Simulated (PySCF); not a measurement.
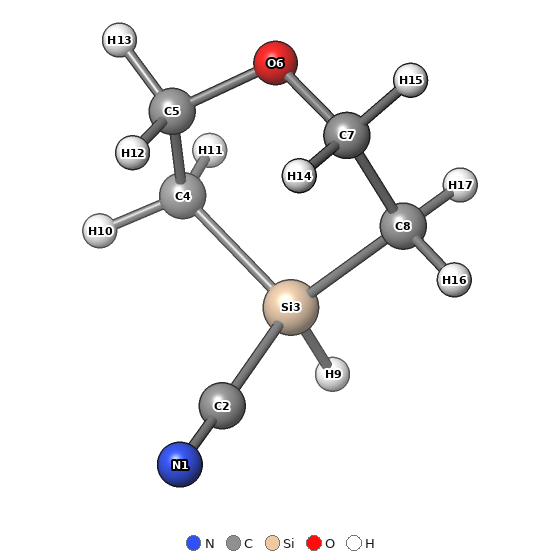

Geometry used (C₅H₉NOSi, SMILES N#C[SiH]1CCOCC1).

GIAO shifts, PBE0/pcSseg-1 in PySCF 2.14.0, at a GFN2-xTB geometry (no frequency check), against TMS for ²⁹Si, TMS for ¹³C and NH₃ for ¹⁵N computed at the same level (¹⁵N: a single molecule, while the usual scales start at liquid NH₃ or nitromethane; multiply bonded nitrogen can come out tens of ppm too deshielded). Gas phase, fully decoupled, line heights follow the number of nuclei, widths are arbitrary (no quadrupolar broadening); values of one conformer, averaged over methyl-type rotors and exact or near symmetry; other conformers aren't averaged in.

Which ²⁹Si signals does it give?

Answer. 1 signal.


| δ (ppm) | nuclei | atoms |
| --- | --- | --- |
| −53.4 | 1 | Si3 |

Predict the ¹³C spectrum.

Answer. 3 signals.


```tsv
δ (ppm)	nuclei	atoms
125.8	1	C2
70.4	2	C5, C7
13.3	2	C4, C8
```

How many ¹⁵N lines appear, and where?

Answer. 1 signal.


| δ (ppm) | nuclei | atoms |
| --- | --- | --- |
| 363.8 | 1 | N1 |

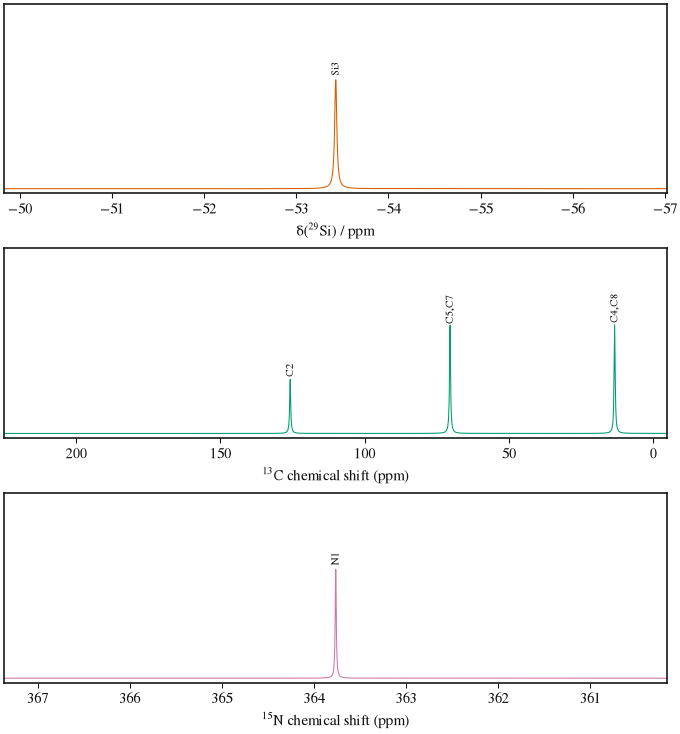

Caveats: the tight-binding geometry is rougher than a DFT one and adds to the error.

Timing: the PBE0/pcSseg-1 NMR shielding run behind this (17 atoms in its input) took 39 s on one thread of Intel Xeon Platinum 8259CL, with a peak memory of 0.85 GiB. The host was shared with other jobs, which can slow a run.
